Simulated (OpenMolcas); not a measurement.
# Single-point calculation of CuH$_{2}$Cl$_{2}$O$_{2}$ (charge −2) (part 1 of 3)

CuH$_{2}$Cl$_{2}$O$_{2}$, charge −2, multiplicity 2, computed with NEVPT2/ANO-RCC-VDZ, DKH2 (OpenMolcas 26.06).

The geometry comes from this level: GFN2-xTB.

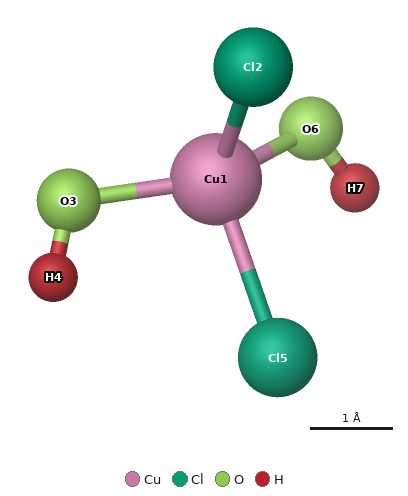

Fig. 1: The structure as given in the input (ball-and-stick view, seen at a tilt; atoms are numbered from 1 in the order of the input). Sticks mark near contacts.

**Input**
```
* Cl2CuH2O2 NEVPT2

&GATEWAY
  XBAS
  Cu.ANO-RCC-VDZ
  Cl.ANO-RCC-VDZ
  O.ANO-RCC-VDZ
  H.ANO-RCC-VDZ
  End of Basis
  ZMAT
  Cu1
  Cl2 1 2.234642
  O3 1 1.828596 2 101.14233
  H4 3 0.962972 1 110.3799 2 -120.84466
  Cl5 1 2.312262 3 100.06076 4 -1.60567
  O6 1 1.827888 3 139.1831 4 117.09876
  H7 6 0.963132 1 110.29508 3 -111.07568
  End of ZMAT
  RICD

&SEWARD
  RELATIVISTIC=R02E00

&RASSCF
  FILEORB=$CurrDir/step2.RasOrb
  SPIN=2
  NACTEL=9 0 0
  INACTIVE=37
  RAS2=5
  ORBLISTING=Few
  ORBAPPEAR=Compact

&CASPT2
  SC-NEVPT2
```

Launched with:
```bash
export MOLCAS_MEM=1860
pymolcas step8.inp > step8.log
```

**What the program printed**
```
--- Start Module: gateway ---

                                              &GATEWAY

                       available to each process: 1.9 GB of memory, 1 thread

++    Symmetry information:
      ---------------------

                    Character Table for C1

                             E
                    a        1  x, y, xy, Rz, z, xz, Ry, yz, Rx, I
--

++    Basis set information:
      ----------------------

      Basis set label: CU.ANO-RCC...5S4P2D.

      Electronic valence basis set:
      ------------------
      Associated Effective Charge  29.000000 au
      Associated Actual Charge     29.000000 au
      Nuclear Model: Point charge

      Shell  nPrim  nBasis  Cartesian Spherical Contaminant
         s      21       5        X
         p      15       4        X
         d      10       2                 X

      Basis set label: CL.ANO-RCC...4S3P.

      Electronic valence basis set:
      ------------------
      Associated Effective Charge  17.000000 au
      Associated Actual Charge     17.000000 au
      Nuclear Model: Point charge

      Shell  nPrim  nBasis  Cartesian Spherical Contaminant
         s      17       4        X
         p      12       3        X

      Basis set label: O.ANO-RCC...3S2P.

      Electronic valence basis set:
      ------------------
      Associated Effective Charge   8.000000 au
      Associated Actual Charge      8.000000 au
      Nuclear Model: Point charge

      Shell  nPrim  nBasis  Cartesian Spherical Contaminant
         s      14       3        X
         p       9       2        X

      Basis set label: H.ANO-RCC...2S.

      Electronic valence basis set:
      ------------------
      Associated Effective Charge   1.000000 au
      Associated Actual Charge      1.000000 au
      Nuclear Model: Point charge

      Shell  nPrim  nBasis  Cartesian Spherical Contaminant
         s       8       2        X

      Basis set label: CL.ANO-RCC...4S3P.

      Electronic valence basis set:
      ------------------
      Associated Effective Charge  17.000000 au
      Associated Actual Charge     17.000000 au
      Nuclear Model: Point charge

      Shell  nPrim  nBasis  Cartesian Spherical Contaminant
         s      17       4        X
         p      12       3        X

      Basis set label: O.ANO-RCC...3S2P.

      Electronic valence basis set:
      ------------------
      Associated Effective Charge   8.000000 au
      Associated Actual Charge      8.000000 au
      Nuclear Model: Point charge

      Shell  nPrim  nBasis  Cartesian Spherical Contaminant
         s      14       3        X
         p       9       2        X

      Basis set label: H.ANO-RCC...2S.

      Electronic valence basis set:
      ------------------
      Associated Effective Charge   1.000000 au
      Associated Actual Charge      1.000000 au
      Nuclear Model: Point charge

      Shell  nPrim  nBasis  Cartesian Spherical Contaminant
         s       8       2        X
--

++    Molecular structure info:
      -------------------------

                    ************************************************
                    **** Cartesian Coordinates / bohr, angstrom ****
                    ************************************************

     Center  Label                x              y              z                     x              y              z
        1      CU1              0.000000       0.000000       0.000000              0.000000       0.000000       0.000000
        2      CL2              0.000000       0.000000       4.222861              0.000000       0.000000       2.234642
        3      O3               3.390409       0.000000      -0.667773              1.794127       0.000000      -0.353370
        4      H4               3.843165       1.464571      -1.648358              2.033715       0.775017      -0.872274
        5      CL5             -1.155045       3.754189      -1.914376             -0.611224       1.986631      -1.013044
        6      O6              -2.796454      -1.913559      -0.670588             -1.479820      -1.012612      -0.354860
        7      H7              -3.914454      -1.024120      -1.798230             -2.071440      -0.541941      -0.951582

                    ***************************************
                    *    InterNuclear Distances / bohr    *
                    ***************************************

               1 CU1           2 CL2           3 O3            4 H4            5 CL5           6 O6
    1 CU1      0.000000
    2 CL2      4.222861        0.000000
    3 O3       3.455546        5.950898        0.000000
    4 H4       4.430798        7.168410        1.819753        0.000000
    5 CL5      4.369542        7.286545        6.025704        5.504110        0.000000
    6 O6       3.454208        5.952118        6.476032        7.513477        6.030306        0.000000
    7 H7       4.427799        7.254331        7.462425        8.148417        5.519063        1.820056

               7 H7
    7 H7       0.000000

                    *******************************************
                    *    InterNuclear Distances / angstrom    *
                    *******************************************

               1 CU1           2 CL2           3 O3            4 H4            5 CL5           6 O6
    1 CU1      0.000000
    2 CL2      2.234642        0.000000
    3 O3       1.828596        3.149079        0.000000
    4 H4       2.344677        3.793359        0.962972        0.000000
    5 CL5      2.312262        3.855874        3.188665        2.912650        0.000000
    6 O6       1.827888        3.149725        3.426969        3.975961        3.191101        0.000000
    7 H7       2.343090        3.838827        3.948945        4.311957        2.920563        0.963132

               7 H7
    7 H7       0.000000
--

            Nuclear Potential Energy            539.27463427 au

--- Stop Module: gateway /rc=_RC_ALL_IS_WELL_ ---
--- Module gateway spent 2 seconds ---

--- Start Module: seward ---

                                              &SEWARD

                       available to each process: 1.9 GB of memory, 1 thread

               SEWARD will generate:
                  Multipole Moment integrals up to order  2
                  Kinetic Energy integrals
                  Nuclear Attraction integrals (point charge)
                  One-Electron Hamiltonian integrals
                  Velocity integrals
                  Relativistic Douglas-Kroll-Hess integrals:
                    - Parametrization         : EXP
                    - DKH order of Hamiltonian: 2
                    - DKH order of Properties : 0
                         - multipole moment operators
                         - electric potential operators
                         - contact operators
                  Orbital angular momentum around ( -0.1855   0.6059   0.3347 )
                  Velocity quadrupole around ( -0.1855   0.6059   0.3347 )
                  Atomic mean-field integrals
                  RI decomposed two-electron repulsion integrals stored Cholesky style
                   - acCD auxiliary basis
                   - CD Threshold:   1.00E-04

                   Integrals are discarded if absolute value <: 1.00E-14
                   Integral cutoff threshold is set to       <: 1.00E-16

            Nuclear Potential Energy            539.27463427 au

      Basis set specifications :
      Symmetry species         a
      Basis functions           75

--- Stop Module: seward /rc=_RC_ALL_IS_WELL_ ---
--- Module seward spent 2 seconds ---

--- Start Module: rasscf ---

                                              &RASSCF

                       available to each process: 1.9 GB of memory, 1 thread

      Header of the ONEINT file:
      --------------------------

      OrdInt status: non-squared

      Cartesian coordinates in angstrom:
      -----------------------------------------------------
      No.  Label        X            Y            Z
      -----------------------------------------------------
       1   CU1        0.00000000   0.00000000   0.00000000
       2   CL2        0.00000000   0.00000000   2.23464200
       3   O3         1.79412726   0.00000000  -0.35337049
       4   H4         2.03371550   0.77501744  -0.87227368
       5   CL5       -0.61122375   1.98663103  -1.01304404
       6   O6        -1.47981974  -1.01261177  -0.35485981
       7   H7        -2.07144004  -0.54194106  -0.95158232
      -----------------------------------------------------
      Nuclear repulsion energy =  539.27463427

++    Wave function specifications:
      -----------------------------

      Number of closed shell electrons          74
      Number of electrons in active shells       9
      Max number of holes in RAS1 space          0
      Max nr of electrons in RAS3 space          0
      Number of inactive orbitals               37
      Number of active orbitals                  5
      Number of secondary orbitals              33
      Spin quantum number                      0.5
      State symmetry                             1
--

++    Orbital specifications:
      -----------------------

      Symmetry species                           1
                                                 a
      Frozen orbitals                            0
      Inactive orbitals                         37
      Active orbitals                            5
      RAS1 orbitals                              0
      RAS2 orbitals                              5
      RAS3 orbitals                              0
      Secondary orbitals                        33
      Deleted orbitals                           0
      Number of basis functions                 75
--

++    CI expansion specifications:
      ----------------------------

      Number of CSFs                             5
      Number of determinants                     5
      Number of root(s) required                 1
      Root chosen for geometry opt.              1
      CI root used                               1

      highest root included in the CI            1
      max. size of the explicit Hamiltonian      5
--

++    Optimization specifications:
      ----------------------------

      RASSCF algorithm: LK RI/DF
      Maximum number of macro iterations       200
      Maximum number of SX iterations          100
      Threshold for RASSCF energy            1.000E-08
      Threshold for max MO rotation          1.000E-01
      Threshold for max BLB element          1.000E-04
      Level shift parameter                  5.000E-01
      Make Quasi-Newton update
--

      The MO-coefficients are taken from the file:
      step2.RasOrb
      Title: RASSCF average (pseudo-natural) orbitals

      Total molecular charge   -2.00

      ************************************************************************************************************************
      *                                            Wave function control section                                             *
      ************************************************************************************************************************

                                         RASSCF iterations: Energy and convergence statistics
                                         ----------------------------------------------------
```

Run time: the OpenMolcas run behind this (7 atoms in its input) needed 20 s (wall time) on one thread of Intel Xeon at 2.6 GHz (Ice Lake). The host was shared with other jobs, which can slow a run.
